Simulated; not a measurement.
CH$_{8}$OSi$_{2}$

```xyz
12

Si   -0.2365   -0.1724   -0.0962
H    -0.6213   -0.1534    1.3631
H     1.1861    0.2970   -0.2333
O    -1.2104    0.9052   -0.9397
Si   -2.6288    1.7857   -0.8827
H    -3.0877    1.9695    0.5419
H    -2.3917    3.1316   -1.5072
H    -3.7101    1.0768   -1.6538
C    -0.4165   -1.9077   -0.7955
H    -1.4531   -2.2849   -0.6804
H    -0.1577   -1.9283   -1.8739
H     0.2648   -2.6060   -0.2653
```

Method: RKS PBE/def2-SVP.

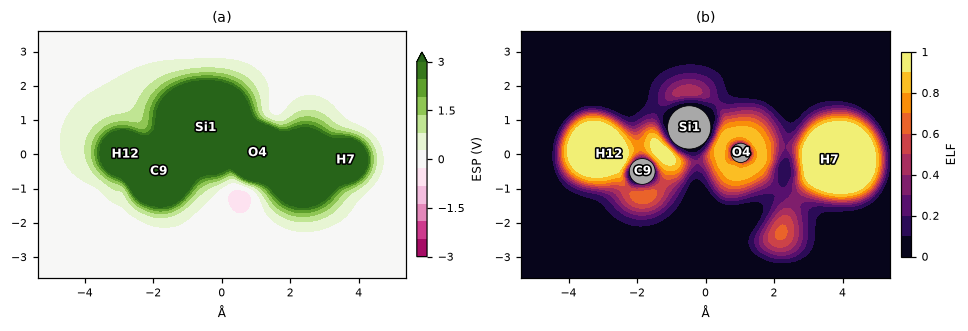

Figure 1. (a) molecular electrostatic potential; (b) electron localisation function on the plane of atoms Si1, C9 and H12. Grey discs cover the atomic cores in the ELF map.

Q: What does the map show?

A:
- Atoms in the plane: Si, O, H and C.
- Si–O (1.68 Å): the ELF peaks at about 0.85 between the atoms (a shared but strongly polarised pair).
- C–Si (1.88 Å): the ELF peaks at about 0.95 between the atoms; a shared electron pair.
- C–H (1.11 Å): the ELF climbs to about 1 towards the hydrogen, as it does in any bond to H (a covalent bond by its length).
- The ELF also peaks beside O4, away from the bonds: lone-pair regions.
- In this plane, outside the dense part of the molecule, the potential is most negative (−0.5 V) near O4.

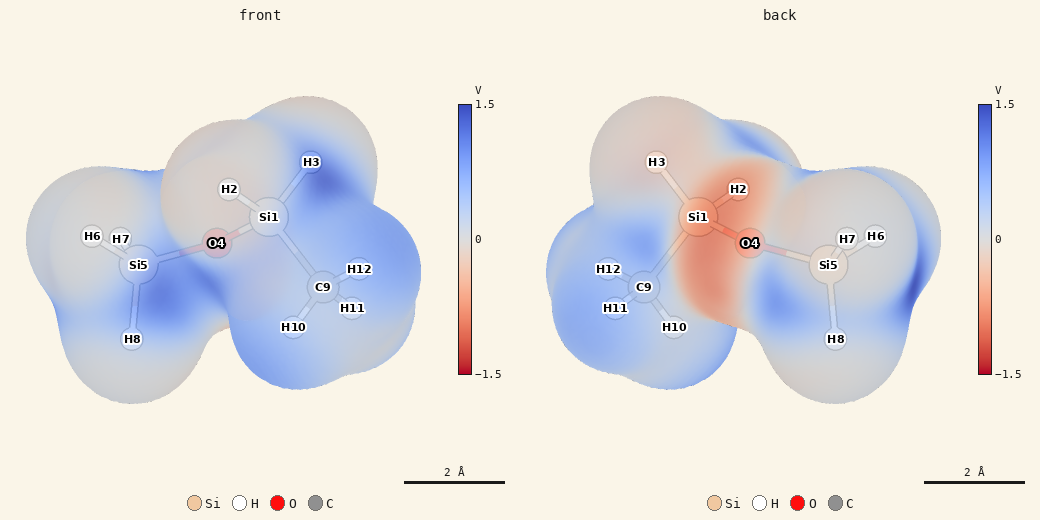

Figure 2. The molecular electrostatic potential painted on the density surface at 0.002 e/bohr³, seen from the front and from behind; red is negative and blue positive.

Q: Which sites attract a positive test charge, and which a negative one?

A: A positive charge is drawn to the negative regions and a negative charge to the positive ones. The most negative region (about −0.9 V) lies over O4, the most positive (about +1.2 V) over Si1 and Si5.

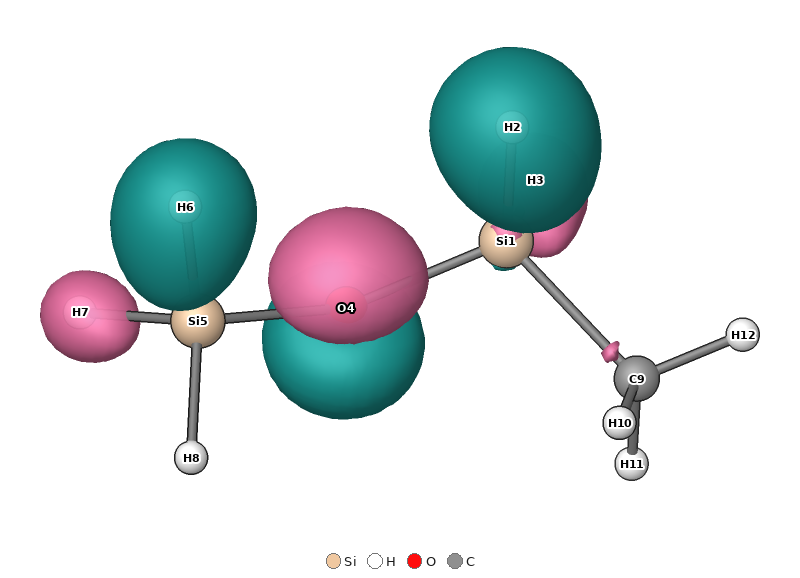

Figure 3. The HOMO−1 at ±0.15 Å⁻³ᐟ² (teal and pink are the two phases), seen at a tilt.

Q: What is the character of this orbital?

A: Its weight (Hirshfeld) is mainly on O4 (about 35 %), H2 (about 15 %), Si1 (about 15 %), Si5 (about 10 %) and H6 (about 10 %). Its energy is −7.11 eV.

Time and hardware: the PBE/def2-SVP relaxation behind this (12 atoms in its input) took 53 s (wall time) on 2 threads of Arm Neoverse V2, with a peak memory of 0.14 GiB. Launch command: `dft run input.yaml --threads 2 --pin off --max-ram 3072MiB --backend cpu --events-out ev --progress --plain --runs-dir out`. The host was shared, and the program was a development build.
